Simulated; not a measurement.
## 2H-TaOS monolayer: dipole of the cell against applied field, fitted and tested on a withheld row

System: 2H-TaOS monolayer, 1 S, 1 Ta and 1 O in the cell. Cell as run: a = 3.042, b = 3.042, c = 20.778 Å, angles 90.0, 90.0, 120.0°, 3 atoms. From the study “2H-TaOS monolayer in a perpendicular field”.

Method: plane-wave DFT, RPBE-D3(BJ), built-in PAW; response to a field along the normal, atoms held. There is no gap over 0.03 eV, with or without the field. The main runs have no spin polarisation; a magnetic state could lie lower and would change these results. The field series itself is without spin-orbit coupling. RPBE with D3(BJ) overbinds, and the relaxed cell is some per cent too small.

Results; the value marked ? is withheld:

```tsv
applied field (V/Å)	dipole of the cell (e·Å)
-0.25	-0.07072
-0.03	-0.02901
0	-0.02332
0.03	-0.01762
0.15	?
0.25	0.02417
```

Q: What dipole of the cell should the row at applied field = 0.15 V/Å hold? Fit a suitable law to the other rows.

**Law.** In a weak field the induced dipole is proportional to the field, so the points should lie on a straight line whose intercept is the permanent dipole. In symbols, p = c0 + c1 F, with dipole of the cell in e·Å.

**Fit.** Least squares on 5 rows: the means are 0 for F and -0.0233 for the value; the sums about the means are Sxx = 0.1268 and Sxy = 0.0240642. So c1 = Sxy/Sxx = 0.189781 and c0 = -0.0233 − c1 × 0 = -0.0233.

```tsv
applied field (V/Å)	computed	fit	computed − fit
-0.25	-0.07072	-0.070745	0.000025
-0.03	-0.02901	-0.028993	-0.000017
0	-0.02332	-0.023300	-0.000020
0.03	-0.01762	-0.017607	-0.000013
0.25	0.02417	0.024145	0.000025
```

The slope, 0.19 e Å²/V, is the response of the cell; times 14.40 eV Å it is a polarisability volume α of 2.73 Å³. Over the cell's area of 8.012 Å², 4πα/A = 4.29 Å, which in a slab model is d (1 − 1/ε).

**Prediction.** At applied field = 0.15 V/Å the law predicts 0.005167 e·Å. The computed value is 0.00516 e·Å, within one unit of its last digit of the prediction. The row lies between fitted rows, so this is an interpolation. The miss is of the size of the rounding of the printed values.

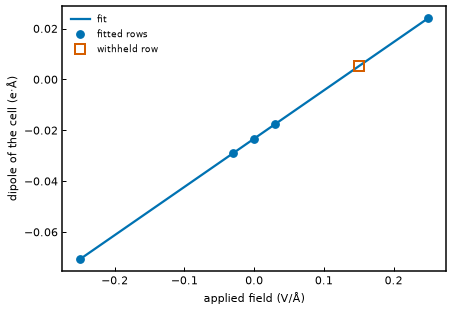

The rows, the fitted law and the withheld row.

Wall times in the study that this comes from, which may hold more runs than are used here (RPBE-D3(BJ), TaSO, 3 atoms, k-mesh 18×18×1, cutoff 420 eV), all on 2 threads of AMD EPYC 7R43 (Zen 3), shared host:

| run | runs | wall time |
| --- | --- | --- |
| SCF, bands and DOS | 2 | 40 to 41 s each |
| SCF and bands | 4 | 14 to 16 s each |

[Logs are printed without paths, hosts, clocks, repeated set-up lines and the standing remarks that a program may print on its own settings, such as how far it seeks lower states.]

[Hosts, paths, dates, database ids (printed as entryN), source tags and the programs' standing remarks are cut or masked in the printed files.]

[Maps of the electrostatic potential energy from the program leave out the sawtooth potential of an applied field or a dipole correction, so their vacuum need not be flat; planar profiles and work functions include it.]
